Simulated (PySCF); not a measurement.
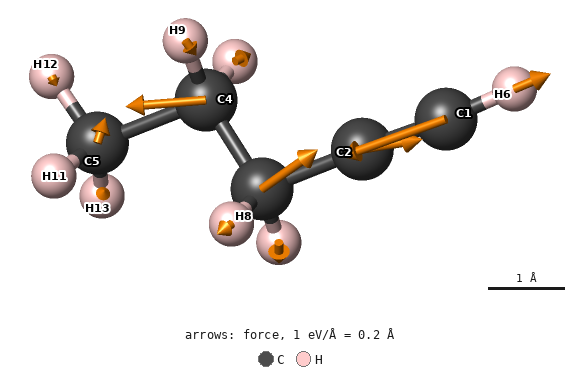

Starting geometry of C5H8 with the computed forces as orange arrows. Style: ball-and-stick. Shown at a tilt.

The start comes from MMFF94s. Its atoms were then displaced at random by about 0.03 Å.

Computed with PySCF, PBE0-D3(BJ)/def2-SVP geometry optimisation, gas phase. 

What follows when this structure is relaxed?

It isn't relaxed: the largest force vector, on a C atom, is 7.91 eV/Å. The final displacements follow the starting forces only in part (cosine between the two patterns 0.64). Over 5 geometry steps the energy falls by 0.930 eV. A C atom moves most after the best rigid fit: 0.11 Å. Largest moves by element: C 0.11 Å, H 0.08 Å. Among the contacts that change: C–C 1.633 → 1.519 Å, C–C 1.467 → 1.532 Å, C–H 1.046 → 1.105 Å, C–C 1.268 → 1.211 Å. Among the angles between lasting bonds that change: C–C–H 118.0° → 108.9°, C–C–H 170.4° → 179.6°, C–C–C 105.4° → 113.6°.

Run time: the PBE0-D3(BJ)/def2-SVP geometry optimisation behind this (13 atoms in its input) took 22 s of wall time on one thread of Arm Neoverse V1, with a peak memory of 0.44 GiB. The host was shared, so the time is rough.
